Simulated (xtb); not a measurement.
CH6SSn: energy and gradient calculation

System: CH6SSn, SMILES C[S][SnH3].
Method: GFN1-xTB (xtb 6.7.1).

The geometry comes from this level: PBE0-D4/def2-TZVP.

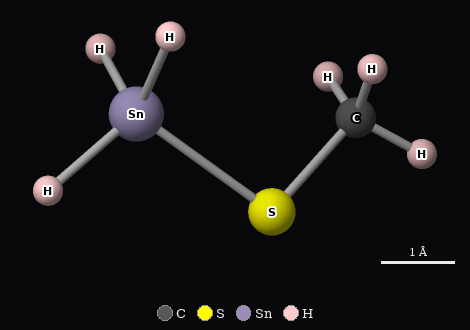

Fig. 1: The input geometry (ball-and-stick view, seen at a tilt). Sticks mark near contacts. Bond lengths as drawn: C–H 1.09 Å, C–S 1.82 Å, H–Sn 1.70 to 1.71 Å and S–Sn 2.39 Å.

Key numbers

- outcome: converged
- electrons treated: 20
- total energy: −11.535624 hartree
- dispersion energy: −0.002862 hartree
- basis functions: 36
- largest force: 0.518 eV/Å
- HOMO: −10.74 eV
- LUMO: −5.57 eV
- dipole moment: 1.43 D
- hardware: 1 thread of Intel Xeon @ 2.50GHz (Skylake/Cascade Lake), 160 GiB of memory available, shared host
- peak memory: 0.07 GiB

Input file (input.xyz)
```
9

C     -0.75410     1.04780    -0.98870
S     -0.67120    -0.76700    -0.98220
Sn     0.73410    -1.09360     0.92860
H     -1.38070     1.32700    -1.83600
H      0.23160     1.49360    -1.12420
H     -1.21250     1.43150    -0.07680
H      2.22470    -0.30130     0.66060
H      0.94230    -2.77330     1.10260
H     -0.02580    -0.41100     2.29900
```

File xtb.inp
```
$chrg 0
$spin 0
$end
```

Launched with:
```bash
xtb --json --grad --gfn 1 -I xtb.inp -- input.xyz > run.log
```

Output
```
* xtb version 6.7.1
   ID    Z sym.   atoms
    1    6 C      1
    2   16 S      2
    3   50 Sn     3
    4    1 H      4-9

           -------------------------------------------------
          |                Calculation Setup                |
           -------------------------------------------------

          program call               : xtb --json --grad --gfn 1 -I xtb.inp -- input.xyz
          coordinate file            : input.xyz
          omp threads                :                     1

           -------------------------------------------------
          |                 G F N 1 - x T B                 |
           -------------------------------------------------

      * Hamiltonian:
        H0-scaling (s, p, d)           1.850000    2.250000    2.000000
        zeta-weighting                 0.000000
      * Dispersion:
        s8                             2.400000
        a1                             0.630000
        a2                             5.000000
        s9                             0.000000
      * Repulsion:
        kExp                           1.500000
        rExp                           1.000000
      * Coulomb:
        alpha                          2.000000
        third order                    atomic
        anisotropic                    false
      * Halogen bond correction:
        rad-scale                      1.300000
        damping                        0.440000

          ...................................................
          :                      SETUP                      :
          :.................................................:
          :  # basis functions                  36          :
          :  # atomic orbitals                  34          :
          :  # shells                           20          :
          :  # electrons                        20          :
          :  # halogen bonds                     0          :
          :  max. iterations                   250          :
          :  Hamiltonian                  GFN1-xTB          :
          :  restarted?                      false          :
          :  GBSA solvation                  false          :
          :  PC potential                    false          :
          :  electronic temp.          300.0000000     K    :
          :  accuracy                    1.0000000          :
          :  -> integral cutoff          0.2500000E+02      :
          :  -> integral neglect         0.1000000E-07      :
          :  -> SCF convergence          0.1000000E-05 Eh   :
          :  -> wf. convergence          0.2000000E-04 e    :
          :  Broyden damping             0.4000000          :
          :  net charge                          0          :
          :  unpaired electrons                  0          :
          ...................................................

 iter      E             dE          RMSdq      gap      omega  full diag
   1    -11.5472358 -0.115472E+02  0.494E+00    4.38       0.0  T
   2    -11.5941507 -0.469149E-01  0.307E+00    5.50       1.0  T
   3    -11.5985026 -0.435187E-02  0.172E+00    4.92       1.0  T
   4    -11.6041131 -0.561053E-02  0.170E-01    5.15       1.0  T
   5    -11.6041995 -0.863768E-04  0.162E-02    5.17       2.1  T
   6    -11.6042016 -0.212232E-05  0.459E-03    5.17       7.3  T
   7    -11.6042016 -0.410228E-07  0.179E-03    5.17      18.6  T
   8    -11.6042016 -0.213285E-07  0.230E-04    5.17     144.9  T
   9    -11.6042016 -0.206745E-09  0.559E-05    5.17     596.6  T
  10    -11.6042016 -0.679989E-11  0.247E-05    5.17    1350.4  T

   *** convergence criteria satisfied after 10 iterations ***

         #    Occupation            Energy/Eh            Energy/eV
      -------------------------------------------------------------
         1        2.0000           -0.9210973             -25.0643
       ...           ...                  ...                  ...
         4        2.0000           -0.5269313             -14.3385
         5        2.0000           -0.5260830             -14.3154
         6        2.0000           -0.4931562             -13.4195
         7        2.0000           -0.4747579             -12.9188
         8        2.0000           -0.4708131             -12.8115
         9        2.0000           -0.4318736             -11.7519
        10        2.0000           -0.3945087             -10.7351 (HOMO)
        11                         -0.2046443              -5.5687 (LUMO)
        12                         -0.1878020              -5.1104
        13                         -0.1591936              -4.3319
        14                         -0.1360808              -3.7029
        15                         -0.1262766              -3.4362
       ...                                ...                  ...
        34                          1.1988328              32.6219
      -------------------------------------------------------------
                  HL-Gap            0.1898644 Eh            5.1665 eV
             Fermi-level           -0.2995765 Eh           -8.1519 eV

 SCC (total)                   0 d,  0 h,  0 min,  0.027 sec
 SCC setup                      ...        0 min,  0.000 sec (  0.915%)
 Dispersion                     ...        0 min,  0.000 sec (  0.294%)
 classical contributions        ...        0 min,  0.000 sec (  0.117%)
 integral evaluation            ...        0 min,  0.005 sec ( 19.879%)
 iterations                     ...        0 min,  0.006 sec ( 24.227%)
 molecular gradient             ...        0 min,  0.014 sec ( 53.355%)
 printout                       ...        0 min,  0.000 sec (  1.117%)

         :::::::::::::::::::::::::::::::::::::::::::::::::::::
         ::                     SUMMARY                     ::
         :::::::::::::::::::::::::::::::::::::::::::::::::::::
         :: total energy             -11.535624303578 Eh    ::
         :: gradient norm              0.019423342461 Eh/a0 ::
         :: HOMO-LUMO gap              5.166472641839 eV    ::
         ::.................................................::
         :: SCC energy               -11.604201643368 Eh    ::
         :: -> electrostatic           0.003500128027 Eh    ::
         :: repulsion energy           0.071439083471 Eh    ::
         :: dispersion energy         -0.002861743681 Eh    ::
         :: halogen bond corr.         0.000000000000 Eh    ::
         :: add. restraining           0.000000000000 Eh    ::
         :: total charge               0.000000000000 e     ::
         :::::::::::::::::::::::::::::::::::::::::::::::::::::

           -------------------------------------------------
          |                Property Printout                |
           -------------------------------------------------

    * Orbital Energies and Occupations

         #    Occupation            Energy/Eh            Energy/eV
      -------------------------------------------------------------
         1        2.0000           -0.9210973             -25.0643
         2        2.0000           -0.8370008             -22.7759
         3        2.0000           -0.6269450             -17.0600
         4        2.0000           -0.5269313             -14.3385
         5        2.0000           -0.5260830             -14.3154
         6        2.0000           -0.4931562             -13.4195
         7        2.0000           -0.4747579             -12.9188
         8        2.0000           -0.4708131             -12.8115
         9        2.0000           -0.4318736             -11.7519
        10        2.0000           -0.3945087             -10.7351 (HOMO)
        11                         -0.2046443              -5.5687 (LUMO)
        12                         -0.1878020              -5.1104
        13                         -0.1591936              -4.3319
        14                         -0.1360808              -3.7029
        15                         -0.1262766              -3.4362
        16                         -0.0995801              -2.7097
        17                         -0.0795988              -2.1660
        18                         -0.0746165              -2.0304
        19                         -0.0645291              -1.7559
        20                         -0.0632634              -1.7215
        21                         -0.0425273              -1.1572
       ...                                ...                  ...
        34                          1.1988328              32.6219
      -------------------------------------------------------------
                  HL-Gap            0.1898644 Eh            5.1665 eV
             Fermi-level           -0.2995765 Eh           -8.1519 eV

  Mulliken/CM5 charges         n(s)   n(p)   n(d)
     1C    -0.01750 -0.15012   1.013  3.004  0.000
     2S    -0.13929 -0.18478   1.949  4.199 -0.009
     3Sn    0.02802 -0.09331   1.895  1.913  0.164
     4H     0.03103  0.08398   0.969  0.000  0.000
     5H     0.02449  0.07736   0.976  0.000  0.000
     6H     0.02448  0.07733   0.976  0.000  0.000
     7H     0.01268  0.05932   0.987  0.000  0.000
     8H     0.02337  0.07088   0.977  0.000  0.000
     9H     0.01272  0.05935   0.987  0.000  0.000

Wiberg/Mayer (AO) data.
largest (>0.10) Wiberg bond orders for each atom

 ---------------------------------------------------------------------------
     #   Z sym  total        # sym  WBO       # sym  WBO       # sym  WBO
 ---------------------------------------------------------------------------
     1   6 C    3.987 --     5 H    0.998     6 H    0.998     2 S    0.989
                             4 H    0.987
     2  16 S    2.197 --     1 C    0.989     3 Sn   0.899
     3  50 Sn   3.034 --     2 S    0.899     8 H    0.709     7 H    0.706
                             9 H    0.706
     4   1 H    1.013 --     1 C    0.987
     5   1 H    1.011 --     1 C    0.998
     6   1 H    1.011 --     1 C    0.998
     7   1 H    1.001 --     3 Sn   0.706
     8   1 H    0.998 --     3 Sn   0.709
     9   1 H    1.001 --     3 Sn   0.706
 ---------------------------------------------------------------------------

Topologies differ in total number of bonds
Writing topology from bond orders to xtbtopo.mol

 dipole moment from electron density (au)
     X       Y       Z
   0.2315   0.3861   0.3409  total (Debye):    1.435

           -------------------------------------------------
          | TOTAL ENERGY              -11.535624303578 Eh   |
          | GRADIENT NORM               0.019423342461 Eh/α |
          | HOMO-LUMO GAP               5.166472641839 eV   |
           -------------------------------------------------

------------------------------------------------------------------------
------------------------------------------------------------------------
 total:
 *  cpu-time:     0 d,  0 h,  0 min,  0.037 sec
 * ratio c/w:     0.867 speedup
 SCF:
 *  cpu-time:     0 d,  0 h,  0 min,  0.021 sec
 * ratio c/w:     0.788 speedup
```

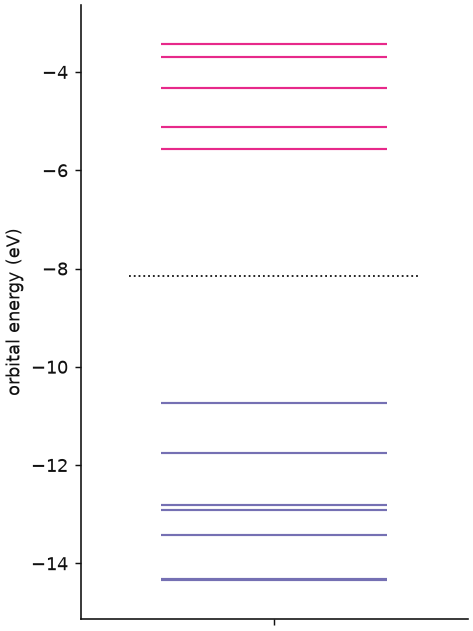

Fig. 2: Orbital energies near the frontier; the dotted line parts filled from empty levels, and levels within 0.02 eV of each other stand side by side. Highest filled −10.74 eV, lowest empty −5.57 eV, 5.17 eV apart.

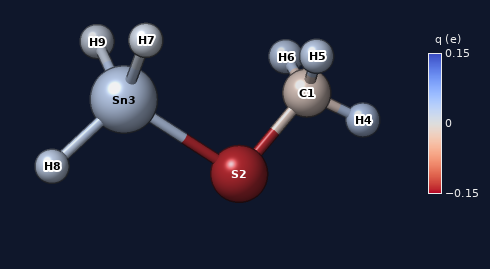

Fig. 3: Mulliken charges, as the colour of each atom (ball-and-stick view, seen at a tilt; atoms are numbered from 1 in the order of the input). By element: C −0.02, S −0.14, Sn +0.03 and H +0.01 to +0.03 e.
